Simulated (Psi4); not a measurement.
## Energy and gradient calculation, with input and output: C₂H₂F₂

The run: energy and gradient calculation of C₂H₂F₂, SMILES C=C(F)F. Method and program: PBE/def2-SVP, RKS (Psi4 1.11).

The geometry comes from this level: PBE0-D4/def2-TZVP.

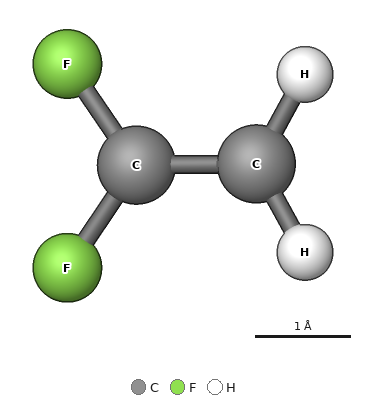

**Figure 1.** The input geometry (ball-and-stick view, seen at a tilt). Bond lengths as drawn: C–C 1.31 Å, C–F 1.31 Å and C–H 1.08 Å.

**Input file (input.dat)**
```
memory 1600 mb

molecule mol {
  C     -0.115900     0.471000    -0.544400
  C      0.105000    -0.394600     0.420100
  F     -0.454900    -0.363600     1.607600
  F      0.919200    -1.422100     0.343000
  H      0.394200     0.360600    -1.488400
  H     -0.805600     1.284800    -0.384200
  units angstrom
  symmetry c1
}

set globals {
  basis def2-SVP
  reference rks
  scf_type df
  guess core
}

E, wfn = gradient('pbe', return_wfn=True)
```

Run as:
```bash
psi4 input.dat output.dat -n 1
```

**Output**
```
Psi4 1.11 release

gradient() will perform analytic gradient computation.

   => Loading Basis Set <=

    Name: DEF2-SVP
    Role: ORBITAL
    Keyword: BASIS

         ---------------------------------------------------------
                                   SCF
                              RKS Reference
                        1 Threads,   1525 MiB Core
         ---------------------------------------------------------

  ==> Geometry <==

    Molecular point group: c1
    Full point group: C1

    Geometry (in Angstrom), charge = 0, multiplicity = 1:

       Center              X                  Y                   Z               Mass
    ------------   -----------------  -----------------  -----------------  -----------------
         C           -0.245180140724     0.960754260150    -1.070538722887    12.000000000000
         C           -0.024280140724     0.095154260150    -0.106038722887    12.000000000000
         F           -0.584180140724     0.126154260150     1.081461277113    18.998403162730
         F            0.789919859276    -0.932345739850    -0.183138722887    18.998403162730
         H            0.264919859276     0.850354260150    -2.014538722887     1.007825032230
         H           -0.934880140724     1.774554260150    -0.910338722887     1.007825032230

  Running in c1 symmetry.

  Rotational constants: A =      0.37017  B =      0.35082  C =      0.18012 [cm^-1]
  Rotational constants: A =  11097.35410  B =  10517.30964  C =   5399.77446 [MHz]
  Nuclear repulsion =  118.253191627133290

  Charge       = 0
  Multiplicity = 1
  Electrons    = 32
  Nalpha       = 16
  Nbeta        = 16

  ==> Algorithm <==

  SCF Algorithm Type is DF.
  DIIS enabled.
  MOM disabled.
  Fractional occupation disabled.
  Guess Type is CORE.
  Energy threshold   = 1.00e-08
  Density threshold  = 1.00e-08
  Integral threshold = 1.00e-12

  ==> Primary Basis <==

  Basis Set: DEF2-SVP
    Blend: DEF2-SVP
    Number of shells: 30
    Number of basis functions: 66
    Number of Cartesian functions: 70
    Spherical Harmonics?: true
    Max angular momentum: 2

  ==> DFT Potential <==

   => LibXC <=

    Version 7.1.2

   => Composite Functional: PBE <=

    PBE GGA Exchange-Correlation Functional

    Deriv               =              1
    GGA                 =           TRUE
    Meta                =          FALSE

    Exchange Hybrid     =          FALSE
    MP2 Hybrid          =          FALSE

   => Exchange Functionals <=

    1.0000     XC_GGA_X_PBE

   => Correlation Functionals <=

    1.0000     XC_GGA_C_PBE

   => LibXC Density Thresholds  <==

    XC_GGA_C_PBE:  1.00E-12
    XC_GGA_X_PBE:  1.00E-15

   => Molecular Quadrature <=

    Radial Scheme          =       TREUTLER
    Pruning Scheme         =           NONE
    Nuclear Scheme         =       TREUTLER

    Blocking Scheme        =         OCTREE
    BS radius alpha        =              1
    Pruning alpha          =              1
    Radial Points          =             75
    Spherical Points       =            302
    Total Points           =         129866
    Total Blocks           =           1049
    Max Points             =            256
    Max Functions          =             66
    Weights Tolerance      =       1.00E-15

   => Loading Basis Set <=

    Name: (DEF2-SVP AUX)
    Role: JKFIT
    Keyword: DF_BASIS_SCF

  ==> Integral Setup <==

  DFHelper Memory: AOs need 0.013 GiB; user supplied 0.909 GiB.
  SCF_SUBTYPE=INCORE selected. In-core MEM_DF algorithm will be used.
  Using in-core AOs.

  ==> MemDFJK: Density-Fitted J/K Matrices <==

    J tasked:                   Yes
    K tasked:                    No
    wK tasked:                   No
    Memory [MiB]:               930
    Algorithm:                 Core
    Schwarz Cutoff:           1E-12
    Mask sparsity (%):       0.2296
    Fitting Condition:        1E-10

   => Auxiliary Basis Set <=

  Basis Set: (DEF2-SVP AUX)
    Blend: DEF2-UNIVERSAL-JKFIT
    Number of shells: 112
    Number of basis functions: 340
    Number of Cartesian functions: 404
    Spherical Harmonics?: true
    Max angular momentum: 4

  Cached 100.0% of DFT collocation blocks in 0.209 [GiB].

  Minimum eigenvalue in the overlap matrix is 2.5144789447E-03.
  Reciprocal condition number of the overlap matrix is 5.3451092054E-04.
    Using symmetric orthogonalization.

  ==> Pre-Iterations <==

  SCF Guess: Core (One-Electron) Hamiltonian.

   -------------------------------------------------------
    Irrep   Nso     Nmo     Nalpha   Nbeta   Ndocc  Nsocc
   -------------------------------------------------------
     A         66      66      16      16      16       0
   -------------------------------------------------------
    Total      66      66      16      16      16       0
   -------------------------------------------------------

  ==> Iterations <==

                           Total Energy        Delta E     RMS |[F,P]|

   @DF-RKS iter   1:  -247.88474964716499   -2.47885e+02   8.07248e-02 ADIIS/DIIS
   @DF-RKS iter   2:  -181.68246127569239    6.62023e+01   8.84630e-02 ADIIS/DIIS
   @DF-RKS iter   3:  -274.53945000522754   -9.28570e+01   3.42446e-02 ADIIS/DIIS
   @DF-RKS iter   4:  -275.85522167680438   -1.31577e+00   1.84400e-02 ADIIS/DIIS
   @DF-RKS iter   5:  -276.43082190081162   -5.75600e-01   7.85204e-03 ADIIS/DIIS
   @DF-RKS iter   6:  -276.51576707001510   -8.49452e-02   6.18378e-03 ADIIS/DIIS
   @DF-RKS iter   7:  -276.56658227800813   -5.08152e-02   1.38359e-03 ADIIS/DIIS
   @DF-RKS iter   8:  -276.57043791481550   -3.85564e-03   1.68241e-04 ADIIS/DIIS
   @DF-RKS iter   9:  -276.57048279999333   -4.48852e-05   6.52450e-05 DIIS
   @DF-RKS iter  10:  -276.57049205822511   -9.25823e-06   5.48327e-06 DIIS
   @DF-RKS iter  11:  -276.57049212700224   -6.87771e-08   4.64026e-07 DIIS
   @DF-RKS iter  12:  -276.57049212712514   -1.22895e-10   3.67065e-07 DIIS
   @DF-RKS iter  13:  -276.57049212731647   -1.91335e-10   1.73069e-08 DIIS
   @DF-RKS iter  14:  -276.57049212731704   -5.68434e-13   1.88530e-09 DIIS
  Energy and wave function converged.

  ==> Post-Iterations <==

   Electrons on quadrature grid:
      Ntotal   =   31.9999927211 ; deviation = -7.279e-06

    Orbital Energies [Eh]
    ---------------------

    Doubly Occupied:

       1A    -24.301143     2A    -24.300993     3A    -10.054568
       4A     -9.898364     5A     -1.175447     6A     -1.111312
       7A     -0.702556     8A     -0.573183     9A     -0.522541
      10A     -0.464952    11A     -0.462418    12A     -0.392725
      13A     -0.382326    14A     -0.375632    15A     -0.351725
      16A     -0.229613

    Virtual:

      17A     -0.008524    18A      0.071471    19A      0.073050
      20A      0.119121    21A      0.185909    22A      0.274392
      23A      0.355702    24A      0.426911    25A      0.448975
      26A      0.459481    27A      0.495710    28A      0.516026
      29A      0.607579    30A      0.633105    31A      0.719574
      32A      0.760559    33A      1.043968    34A      1.059962
      35A      1.132903    36A      1.140321    37A      1.143602
      38A      1.284513    39A      1.327600    40A      1.366932
      41A      1.500686    42A      1.543129    43A      1.561172
      44A      1.616946    45A      1.699078    46A      1.704898
      47A      1.797612    48A      1.847597    49A      1.898774
      50A      2.136858    51A      2.180454    52A      2.245049
      53A      2.298396    54A      2.555619    55A      2.796744
      56A      2.830708    57A      2.925845    58A      2.933945
      59A      2.951462    60A      2.969772    61A      3.182041
      62A      3.210552    63A      3.252569    64A      3.547850
      65A      3.686900    66A      3.861655

    Final Occupation by Irrep:
              A
    DOCC [    16 ]
    NA   [    16 ]
    NB   [    16 ]

  @DF-RKS Final Energy:  -276.57049212731704

   => Energetics <=

    Nuclear Repulsion Energy =            118.2531916271332904
    One-Electron Energy =                -616.0774777865723308
    Two-Electron Energy =                 253.4429014992995235
    DFT Exchange-Correlation Energy =     -32.1891074671775002
    Empirical Dispersion Energy =           0.0000000000000000
    VV10 Nonlocal Energy =                  0.0000000000000000
    Total Energy =                       -276.5704921273170385

Computation Completed

Properties will be evaluated at   0.000000,   0.000000,   0.000000 [a0]

Properties computed using the SCF density matrix

 Multipole Moments:

 ------------------------------------------------------------------------------------
     Multipole            Electronic (a.u.)      Nuclear  (a.u.)        Total (a.u.)
 ------------------------------------------------------------------------------------

 L = 1.  Multiply by 2.5417464519 to convert [e a0] to [Debye]
 Dipole X            :          0.7665928           -0.8221528           -0.0555599
 Dipole Y            :         -3.0036769            3.2212958            0.2176189
 Dipole Z            :          3.3469083           -3.5894198           -0.2425115
 Magnitude           :                                                    0.3305401

 ------------------------------------------------------------------------------------

	total time  =          4 seconds =       0.07 minutes

         ------------------------------------------------------------
                                   SCF GRAD
         ------------------------------------------------------------

  ==> Geometry <==

    Molecular point group: c1
    Full point group: C1

    Geometry (in Angstrom), charge = 0, multiplicity = 1:

       Center              X                  Y                   Z               Mass
    ------------   -----------------  -----------------  -----------------  -----------------
         C           -0.245180140724     0.960754260150    -1.070538722887    12.000000000000
         C           -0.024280140724     0.095154260150    -0.106038722887    12.000000000000
         F           -0.584180140724     0.126154260150     1.081461277113    18.998403162730
         F            0.789919859276    -0.932345739850    -0.183138722887    18.998403162730
         H            0.264919859276     0.850354260150    -2.014538722887     1.007825032230
         H           -0.934880140724     1.774554260150    -0.910338722887     1.007825032230

  Nuclear repulsion =  118.253191627133276

  ==> Basis Set <==

  Basis Set: DEF2-SVP
    Blend: DEF2-SVP
    Number of shells: 30
    Number of basis functions: 66
    Number of Cartesian functions: 70
    Spherical Harmonics?: true
    Max angular momentum: 2

  ==> DFJKGrad: Density-Fitted SCF Gradients <==

    Gradient:                    1
    J tasked:                  Yes
    K tasked:                   No
    wK tasked:                  No
    Integrals threads:           1
    Memory [MiB]:             1144
    Schwarz Cutoff:          1E-12
    Fitting Condition:       1E-10

   => Auxiliary Basis Set <=

  Basis Set: (DEF2-SVP AUX)
    Blend: DEF2-UNIVERSAL-JKFIT
    Number of shells: 112
    Number of basis functions: 340
    Number of Cartesian functions: 404
    Spherical Harmonics?: true
    Max angular momentum: 4

  ==> DFT Potential <==

   => LibXC <=

    Version 7.1.2

   => Composite Functional: PBE <=

    PBE GGA Exchange-Correlation Functional

    Deriv               =              1
    GGA                 =           TRUE
    Meta                =          FALSE

    Exchange Hybrid     =          FALSE
    MP2 Hybrid          =          FALSE

   => Exchange Functionals <=

    1.0000     XC_GGA_X_PBE

   => Correlation Functionals <=

    1.0000     XC_GGA_C_PBE

   => LibXC Density Thresholds  <==

    XC_GGA_C_PBE:  1.00E-12
    XC_GGA_X_PBE:  1.00E-15

   => Molecular Quadrature <=

    Radial Scheme          =       TREUTLER
    Pruning Scheme         =           NONE
    Nuclear Scheme         =       TREUTLER

    Blocking Scheme        =         OCTREE
    BS radius alpha        =              1
    Pruning alpha          =              1
    Radial Points          =             75
    Spherical Points       =            302
    Total Points           =         129866
    Total Blocks           =           1049
    Max Points             =            256
    Max Functions          =             66
    Weights Tolerance      =       1.00E-15

  -Total Gradient:
     Atom            X                  Y                   Z
    ------   -----------------  -----------------  -----------------
       1        0.002554408959    -0.009953571726     0.011067579342
       2       -0.002373487434     0.009298815212    -0.010362750779
       3        0.006532473318    -0.001453379775    -0.012021056127
       4       -0.008801972665     0.010353575123     0.002099278691
       5       -0.005605176231     0.000903820828     0.010889265277
       6        0.007751150040    -0.009375806063    -0.001418978487

	total time  =          0 seconds =       0.00 minutes

    Psi4 run time: 0:00:04.83
```

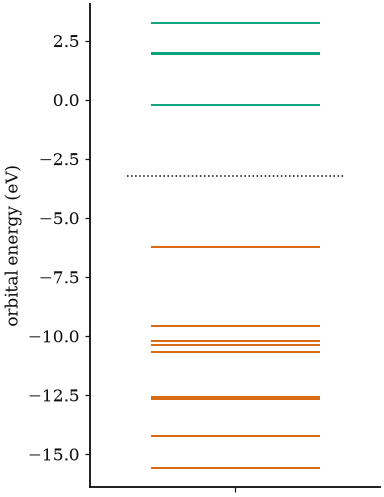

**Figure 2.** Orbital energies near the frontier; the dotted line parts filled from empty levels, and levels within 0.02 eV of each other stand side by side. Highest filled −6.25 eV, lowest empty −0.23 eV, 6.02 eV apart.

**Key numbers**

| quantity | value |
| --- | --- |
| outcome | converged |
| total energy | −276.570492 hartree |
| basis functions | 66 |
| largest force | 0.777 eV/Å |
| HOMO | −6.25 eV |
| LUMO | −0.23 eV |
| dipole moment | 0.84 D |
| hardware | 1 thread of Intel Xeon (Sapphire Rapids), 16 GiB of memory available, shared host |
| wall time | 6 s |
| peak memory | 0.43 GiB |
